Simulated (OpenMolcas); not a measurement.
**C2H2FP (SMILES FC1=CP1): CISD/cc-pVDZ**

Aim: the energy difference between two shapes of C2H2FP at CISD/cc-pVDZ, from 2 runs. 

The results are computed with OpenMolcas 26.06.

## (1) Starting point

C2H2FP has 6 atoms, charge 0, and is taken as a singlet. As SMILES, `FC1=CP1`. Geometry: a GFN2-xTB relaxation, a rough one for these elements and not checked as a minimum.

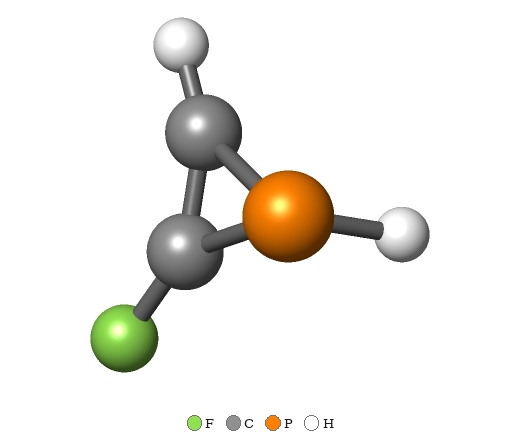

The structure, seen from a chosen angle (fluorine green, carbon grey, phosphorus orange, hydrogen white).

## (2) A single-point energy at CISD/cc-pVDZ

File mol.input:

```
&GATEWAY
  Coord
  6
  angstrom
  F       -1.328690      -1.276320       0.883530
  C       -0.498350      -0.518260       0.197520
  C        0.765540      -0.314070      -0.052530
  P       -0.336720       0.818860      -1.036160
  H        1.766220      -0.626830       0.140790
  H       -0.368000       1.916620      -0.133160
  Basis=cc-pVDZ
  Group=NoSym

&SEWARD

&SCF
  PrOrbitals=1 2

&MOTRA
  Frozen=8

&GUGA
  Electrons=22
  Spin=1
  Inactive=11
  Active=0
  CIAll=1

&CPF
  SDCI
```

Launch:

```bash
$ export MOLCAS_MEM=1860
$ pymolcas mol.input > mol.log
```

The log of the run:

```text
--- Start Module: gateway ---

                                              &GATEWAY

                       available to each process: 1.9 GB of memory, 1 thread

++    Symmetry information:
      ---------------------

                    Character Table for C1

                             E
                    a        1  x, y, xy, Rz, z, xz, Ry, yz, Rx, I
--

++    Basis set information:
      ----------------------

      Basis set label: F.CC-PVDZ.........

      Electronic valence basis set:
      ------------------
      Associated Effective Charge   9.000000 au
      Associated Actual Charge      9.000000 au
      Nuclear Model: Point charge

      Shell  nPrim  nBasis  Cartesian Spherical Contaminant
         s       9       3        X
         p       4       2        X
         d       1       1                 X

      Basis set label: C.CC-PVDZ.........

      Electronic valence basis set:
      ------------------
      Associated Effective Charge   6.000000 au
      Associated Actual Charge      6.000000 au
      Nuclear Model: Point charge

      Shell  nPrim  nBasis  Cartesian Spherical Contaminant
         s       9       3        X
         p       4       2        X
         d       1       1                 X

      Basis set label: P.CC-PVDZ.........

[... 131 lines left out ...]
      Nuclear repulsion energy =  141.51512439
[... 41 lines left out ...]
                                   SCF        iterations: Energy and convergence statistics
[... 20 lines left out ...]
 *                                             SCF/KS-DFT Program, Final results                                             *
[... 90 lines left out ...]
      Dipole Moment (debye):
[... 39 lines left out ...]
      Nuclear repulsion energy =  141.51512439
[... 185 lines left out ...]
  ITER      TOTAL ENERGY          CORR ENERGY           DECREASE
[... 8 lines left out ...]
     FINAL CI ENERGY          -517.48201385
[... 24 lines left out ...]
      Title:  SDCI natural orbitals
[... 48 lines left out ...]
        1 F1     1s         0.0136    0.0024   -0.0289   -0.0690   -0.1268    0.6082    0.1270    0.0011    0.0348
[... 68 lines of this table left out ...]
       70 H6     *pz       -0.2118    0.0473    0.0233   -0.1108   -0.1115    0.0567    0.3229    0.5949   -0.1794
--

++    Molecular charges:
      ------------------

      Mulliken charges per centre and basis function type
      ---------------------------------------------------

                F1      C2      C3      P4      H5      H6
      1s       2.0011  2.0025  2.0031  2.0000  1.2522  1.2898
      2s       1.9265  1.3802  1.4258  2.0058  0.0000  0.0000
      2px      1.7514  1.1078  1.1795  2.0001  0.0000  0.0000
[... 17 lines of this table left out ...]
      N-E     -0.1551  0.0770 -0.1510  0.2107  0.0566 -0.0382

      Total electronic charge=   38.000000

      Total            charge=    0.000000
--

++    Molecular properties:
      ---------------------

      Dipole Moment (debye):
      Origin of the operator (angstrom)=   -0.4087   -0.0997   -0.1785
                   X=  1.0904E+00               Y=  3.4159E-01               Z=  2.5037E-01           Total=  1.1698E+00
      Quadrupole Moment (debye*angstrom):
      Origin of the operator (angstrom)=   -0.4087   -0.0997   -0.1785
                  XX= -2.7850E+01              XY= -1.1676E+00              XZ=  6.4208E-01              YY= -2.9893E+01
                  YZ=  5.8188E-01              ZZ= -3.2313E+01
      In traceless form (debye*angstrom)
                  XX=  3.2525E+00              XY= -1.7514E+00              XZ=  9.6311E-01              YY=  1.8824E-01
                  YZ=  8.7282E-01              ZZ= -3.4408E+00
--

--- Stop Module: cpf /rc=_RC_ALL_IS_WELL_ ---
--- Module cpf spent 4 seconds ---

.##################.
.# Happy landing! #.
.##################.

    Timing: Wall=9.27 User=7.92 System=1.20
```

It took 9.6 s on 1 thread of Intel Xeon Platinum 8488C (Sapphire Rapids), shared host; peak memory 0.42 GiB.

## (3) The distorted shape, same level

File mol.inp:

```
* C2H2FP CISD

&GATEWAY
 Coord
 6
 angstrom
 F       -1.426917      -1.331489       0.811262
 C       -0.539624      -0.468313       0.227098
 C        0.796696      -0.391476       0.042468
 P       -0.421201       0.825834      -1.038682
 H        1.795928      -0.623355       0.170127
 H       -0.411309       1.991997      -0.073899
 Basis = cc-pVDZ
 Group = NoSym

&SEWARD

&SCF
 PrOrbitals = 1 2

&MOTRA
 Frozen = 8

&GUGA
 Electrons = 22
 Spin = 1
 Inactive = 11
 Active = 0
 CIAll = 1

&CPF
 SDCI
```

Launch:

```bash
$ export MOLCAS_MEM=1860
$ pymolcas mol.inp > mol.log
```

The log of the run:

```text
--- Start Module: gateway ---

                                              &GATEWAY

                       available to each process: 1.9 GB of memory, 1 thread

++    Symmetry information:
      ---------------------

                    Character Table for C1

                             E
                    a        1  x, y, xy, Rz, z, xz, Ry, yz, Rx, I
--

++    Basis set information:
      ----------------------

      Basis set label: F.CC-PVDZ.........

      Electronic valence basis set:
      ------------------
      Associated Effective Charge   9.000000 au
      Associated Actual Charge      9.000000 au
      Nuclear Model: Point charge

      Shell  nPrim  nBasis  Cartesian Spherical Contaminant
         s       9       3        X
         p       4       2        X
         d       1       1                 X

      Basis set label: C.CC-PVDZ.........

      Electronic valence basis set:
      ------------------
      Associated Effective Charge   6.000000 au
      Associated Actual Charge      6.000000 au
      Nuclear Model: Point charge

      Shell  nPrim  nBasis  Cartesian Spherical Contaminant
         s       9       3        X
         p       4       2        X
         d       1       1                 X

      Basis set label: P.CC-PVDZ.........

[... 131 lines left out ...]
      Nuclear repulsion energy =  137.39204921
[... 41 lines left out ...]
                                   SCF        iterations: Energy and convergence statistics
[... 21 lines left out ...]
 *                                             SCF/KS-DFT Program, Final results                                             *
[... 88 lines left out ...]
      Dipole Moment (debye):
[... 39 lines left out ...]
      Nuclear repulsion energy =  137.39204921
[... 185 lines left out ...]
  ITER      TOTAL ENERGY          CORR ENERGY           DECREASE
[... 8 lines left out ...]
     FINAL CI ENERGY          -517.46529966
[... 24 lines left out ...]
      Title:  SDCI natural orbitals
[... 48 lines left out ...]
        1 F1     1s         0.0177    0.0416   -0.0415   -0.0827    0.2254    0.5527    0.1635    0.0235   -0.0412
[... 68 lines of this table left out ...]
       70 H6     *pz       -0.0980    0.1892    0.0193   -0.1218    0.0602    0.0669    0.3094    0.2153    0.5691
--

++    Molecular charges:
      ------------------

      Mulliken charges per centre and basis function type
      ---------------------------------------------------

                F1      C2      C3      P4      H5      H6
      1s       2.0011  2.0023  2.0029  2.0000  1.2592  1.2420
      2s       1.9267  1.4109  1.4393  2.0052  0.0000  0.0000
      2px      1.7362  1.0559  1.2005  2.0000  0.0000  0.0000
[... 17 lines of this table left out ...]
      N-E     -0.2043  0.1052 -0.1352  0.2103  0.0508 -0.0269

      Total electronic charge=   38.000000

      Total            charge=    0.000000
--

++    Molecular properties:
      ---------------------

      Dipole Moment (debye):
      Origin of the operator (angstrom)=   -0.4695   -0.1139   -0.1767
                   X=  1.2838E+00               Y=  6.2312E-01               Z= -1.0388E-01           Total=  1.4308E+00
      Quadrupole Moment (debye*angstrom):
      Origin of the operator (angstrom)=   -0.4695   -0.1139   -0.1767
                  XX= -2.7659E+01              XY= -1.7075E+00              XZ=  9.7265E-01              YY= -3.0675E+01
                  YZ=  5.2405E-01              ZZ= -3.2176E+01
      In traceless form (debye*angstrom)
                  XX=  3.7660E+00              XY= -2.5612E+00              XZ=  1.4590E+00              YY= -7.5773E-01
                  YZ=  7.8608E-01              ZZ= -3.0082E+00
--

--- Stop Module: cpf /rc=_RC_ALL_IS_WELL_ ---
--- Module cpf spent 4 seconds ---

.##################.
.# Happy landing! #.
.##################.

    Timing: Wall=8.88 User=7.57 System=1.22
```

Wall time 9.3 s (1 thread of Intel Xeon Platinum 8488C (Sapphire Rapids), shared host); peak memory 0.42 GiB.

## (4) Results

Level: CISD/cc-pVDZ, 8 core orbitals frozen.

| quantity | value |
| --- | --- |
| first shape: total energy | -517.48201 Eh |
| first shape: dipole moment (mean-field density) | 1.31 D |
| first shape: HOMO energy (Hartree–Fock orbitals) | -9.47 eV |
| first shape: LUMO energy (Hartree–Fock orbitals) | 3.44 eV |
| first shape: HOMO–LUMO gap (Hartree–Fock orbitals) | 12.91 eV |
| first shape: correlation energy (8 core orbitals frozen) | -506.7 mEh |
| distorted shape: total energy | -517.46530 Eh |
| distorted shape: dipole moment (mean-field density) | 1.60 D |
| distorted shape: HOMO energy (Hartree–Fock orbitals) | -9.62 eV |
| distorted shape: LUMO energy (Hartree–Fock orbitals) | 2.70 eV |
| distorted shape: HOMO–LUMO gap (Hartree–Fock orbitals) | 12.32 eV |
| distorted shape: correlation energy (8 core orbitals frozen) | -511.8 mEh |
| energy change with the atoms displaced | 0.455 eV |

What this shows: With the atoms displaced the energy rises by 0.45 eV (43.9 kJ/mol). The first shape isn't relaxed at this level, so the change isn't measured from a minimum. Mulliken charges (distorted shape) of the mean-field density run from -0.26 on F1 to +0.23 on P4.
